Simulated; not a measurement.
Run report: In, single-point calculation

System: In (P6/mmm, 1 atom in the cell).
Method: DFT, PBE, all-electron PAW with datasets made for the crystal, scalar-relativistic, no spin polarisation.

It belongs to a series of runs on one base structure; here: volume scaled by 1, crystal datasets.

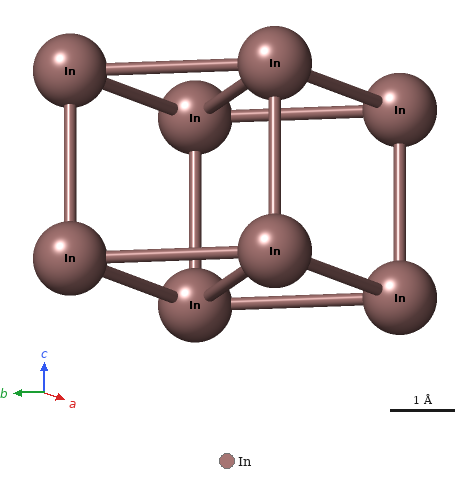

The structure as given in the input (ball-and-stick view of the cell of the calculation, seen at an oblique angle). Near neighbours in the crystal (not all of them lie inside the picture): In has 8 In at 3.10 to 3.26 Å.

## Input file
```yaml
crystal:
  lattice:
    - [3.2616547452, 0.0, 0.0]
    - [-1.6308273726, 2.8246758677, 0.0]
    - [0.0, 0.0, 3.0963816757]
  atoms:
    - { symbol: In, position: [0.0, 0.0, 0.0] }
kpoints:
  mp_grid: { grid: [15, 15, 14] }
scf:
  occupations: { method: fermi_dirac, width: 0.1 }
hamiltonian:
  xc: pbe
  pseudopotentials: { kind: all_electron, datasets: crystal }
output:
  forces: true
  stress: true
  eigenvalues: true
```

Run as:
```bash
dft run input.yaml --threads 1 --pin off --max-ram 2048MiB --backend cpu --events-out ev --progress --plain --runs-dir out
```

## Output
```
hamiltonian.pseudopotentials.datasets: crystal makes datasets for this crystal and solves the spheres of its atoms anew in each pass: cutoff 240.0 eV, the density's 960.0 eV; recipe 21f5d9aedb93.33, for an error of 0.50 meV an atom under PBE, 0.5 meV for the cell; an energy difference from a run of another recipe may be off by several times the error for the cell, under r2SCAN by more, where some 0.1 meV an atom stays at smaller errors; In in spheres of 1.376 Å, 13 of its electrons in bands
Engine: dft, x86_64-unknown-linux-gnu
Pseudopotentials: kind: all_electron
Pseudopotential: In, paw, valence charge 13, recommended cutoff 240 eV (normal), crystal/all_electron/pbe/scalar/gaussian/In, Koelling and Harmon's equation, gaussian nucleus
Functional definition: PBE
  parameter kappa = 0.804
  parameter beta = 0.06672455060314922
  exchange = pbe_x(kappa = kappa, mu = beta*pi^2/3)
  correlation = pbe_c(beta = beta)
Crystal: 1 atoms, lattice volume = 28.527 Å³
Basis set: ecut = 240 eV, 229 PW (Γ), exchange–correlation on 36×36×32 points (8 copies of the dense FFT grid, shifted against one another)
Bands: 11, of which v1, the nominal top of the filled ones, is band 7 counted from 1 (6 counted from 0)
Symmetry: 24 space group operations
Space group: P6/mmm (ITA 191), of the structure as read, at distance tolerance 3.1e-5 Å
k-points: 216 of 3150
Non-local potential: In, projectors of the file, l = 0: 1, l = 1: 1, l = 2: 2
PAW form: soft (Blöchl's): semilocal exchange-correlation on the pseudo side does not see the compensation charge
PAW one-centre angular grid: In, 590 points (default); XC on its mesh's 1869 points in the sphere
Initial density: superposition of atomic densities (neutral atoms: chi_scale 0, normalization atom)
Initial wavefunctions: pseudopotential atomic-orbital guess
Functional: x = pbe(κ = 0.804, μ = 0.2195149727645171), c = pbe(β = 0.06672455060314922)
iter 1 solved again at ethr=6.03e-4 eV; its pass at ethr=1.00e-1 eV (dr2=7.84e-2 eV) is discarded
SCF iter   1: F=—  HF=-160045.960860 eV  |F-HF|=—  |Δ(HF+E_count)|=         —  Δρ=1.41e-2  dr2=7.78e-2  ethr=6.03e-4  ⟨swp⟩=3.7  Hψ=13872  notcnv=0
preconditioner: auto → none  [metal: Δε(μ)=0.055 eV  Ē_g=18.944 eV  σ=0.100 eV  W_gap=0.14  n_scr=8 (ndim 8)  ℏωp=25.1 eV  f_vac=0.000  D(μ)=0.54/eV (n_scr^D=0)  sad-step TF]
SCF iter   2: F=—  HF=-160045.941051 eV  |F-HF|=—  |Δ(HF+E_count)|=   1.98e-2  Δρ=9.07e-3  dr2=3.25e-2  ethr=5.98e-4  ⟨swp⟩=2.0  Hψ=3862  notcnv=0  defer=1
iter 3 solved again at ethr=2.24e-6 eV; its pass at ethr=2.50e-4 eV (dr2=2.92e-4 eV) is discarded
SCF iter   3: F=—  HF=-160045.932150 eV  |F-HF|=—  |Δ(HF+E_count)|=   8.90e-3  Δρ=1.03e-3  dr2=2.73e-4  ethr=2.24e-6  ⟨swp⟩=2.9  Hψ=10391  notcnv=0
SCF iter   4: F=—  HF=-160045.932606 eV  |F-HF|=—  |Δ(HF+E_count)|=   4.56e-4  Δρ=6.41e-4  dr2=6.04e-5  ethr=2.10e-6  ⟨swp⟩=3.0  Hψ=4999  notcnv=0
SCF iter   5: F=—  HF=-160045.932745 eV  |F-HF|=—  |Δ(HF+E_count)|=   1.39e-4  Δρ=8.83e-5  dr2=2.63e-6  ethr=4.64e-7  ⟨swp⟩=3.0  Hψ=4234  notcnv=0
SCF iter   6: F=—  HF=-160045.932741 eV  |F-HF|=—  |Δ(HF+E_count)|=   4.30e-6  Δρ=3.43e-5  dr2=3.26e-7  ethr=2.02e-8  ⟨swp⟩=3.0  Hψ=5284  notcnv=0
SCF iter   7: F=-160045.932740 eV  HF=-160045.932740 eV  |F-HF|=4.37e-9  |Δ(HF+E_count)|=   3.25e-7  Δρ=2.73e-6  dr2=1.06e-9  ethr=2.51e-9  ⟨swp⟩=3.0  Hψ=5309  notcnv=0
SCF 1 converged in 7 iterations: F = -160045.932740 eV  dr2 = 1.06e-9
  Residual-converged pass: ⟨swp⟩=2.7  Hψ=3871  notcnv=0  max |occ|·‖R‖ = 3.7e-6 eV (tolerance 3.7e-6 eV)  dr2=1.09e-9  dr2_onsite=1.35e-8  max |Δocc| = 1.0e-7
  greatest PAW one-centre occupation: 0.981 electrons in one spin orbital (limit 2), on the In atom at site 0 (counted from 0), in its partial waves of l = 2
```

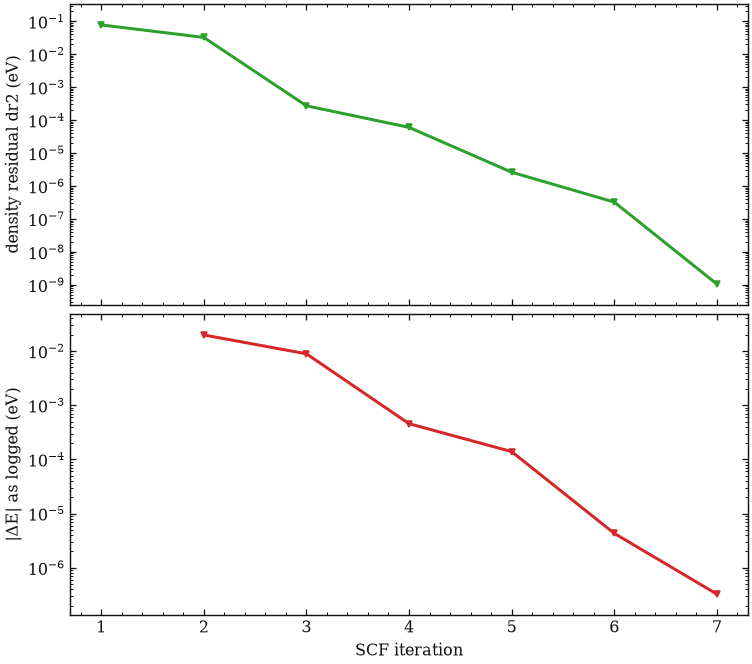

Convergence of the self-consistent field: density residual dr2 and size of the energy change against the SCF iteration. The residual falls at every step.

```
SCF converged after 7 iterations
Free energy (F): -160045.932740 eV
Harris-Foulkes:  -160045.932740 eV  (|F-HF|=4.37e-9)
Internal energy: -160045.914459 eV  (E = F + TS)
E sigma→0 (E₀):  -160045.923600 eV
Entropy (-TS):   -0.018281 eV (-18.281 meV/atom)
Past the cutoff: the bands carry plane waves up to 1.75 times it, of which those up to 1.5 times it add -0.000549 eV an atom, each by itself; the spheres take 0.000843 eV an atom off the energy for waves past 1.75 times it
By the cutoff:   a pressure is off by up to 0.010 GPa (1.2 times the spheres' own share and the shells' term, over an atom's volume, and 0.004 GPa: a bound that held against runs at twice the plane waves)
Past the cutoffs: a stress includes 0.0028 GPa for waves and charges beyond them, in addition to the slope of what the spheres take
In the spheres:  the bands' charges fall short by 1.6e-6 e at most (sound up to 1e-3)
Fermi energy:    12.027989 eV
--- Per-component energies (eV) ---
  E_band       = 0.305489
  E_kinetic    = 96.636695
  E_local      = -913.549069  (includes V_loc(G=0)·N_el)
  E_nonlocal   = 276.902865
  E_hartree    = 429.754459
  E_xc         = -47.734814
  E_vxc        = -55.459454  (∫ρ·V_xc dr)
  E_paw        = -161386.723230  (= ΣΔE_a)
  E_vpaw       = -2901.533058  (= ΣTr[D̂ρ^β])
  E_ewald      = -1139.000074
  E_smearing   = -0.018281  (= −TS)
  E_closure    = 2637.798708  (closes the sum)
  Σ components = -160045.932740   (vs F -160045.932740, Δ=0.00e0)
  The terms above E_closure are by the made datasets' own strengths, without shells solved beside the bands.
--- Forces (eV/Å), atoms counted from 1 ---
  atom   1  In    -0.00000000     0.00000000     0.00000000
  max |Σ_I F_I| component: 2.05e-32 eV/Å
--- Stress (GPa, compression-positive) ---
        0.002054       0.000000       0.000000
        0.000000       0.002054       0.000000
        0.000000       0.000000       0.011954
  P = ⅓ Tr σ = 0.0054 GPa (0.054 kbar)
--- Band table (eV; the first three rows and the last of 216) ---
  k-point 0: bands = ["-2.8896", "-2.5741", "-2.5741", "-2.2634", "-2.2634", "3.0137", "18.8720", "21.2161", "21.2161"]
  k-point 1: bands = ["-2.8670", "-2.5727", "-2.5727", "-2.2720", "-2.2720", "3.0970", "17.7664", "21.3213", "21.3213"]
  k-point 2: bands = ["-2.8041", "-2.5688", "-2.5688", "-2.2963", "-2.2963", "3.3480", "15.9056", "21.6311", "21.6311"]
  k-point 215: bands = ["-2.6069", "-2.6069", "-2.4144", "-2.4144", "-2.1295", "12.3914", "12.9656", "13.5628", "13.5628"]
```

## Summary

```json
{"quantity": "outcome", "value": "converged"}
{"quantity": "space group (tolerance 0.01 Å)", "value": "P6/mmm (191)"}
{"quantity": "electrons in bands (core shells apart)", "value": "13"}
{"quantity": "free energy", "value": "−160045.9327 eV"}
{"quantity": "Fermi energy", "value": "12.028 eV"}
{"quantity": "pressure", "value": "0.01 GPa"}
{"quantity": "largest force (length of the vector)", "value": "under 0.001 eV/Å"}
{"quantity": "hardware", "value": "1 thread of Intel Xeon (Sapphire Rapids), 64 GiB of memory available, shared host"}
{"quantity": "wall time", "value": "6.8 s"}
{"quantity": "peak memory", "value": "0.44 GiB"}
```
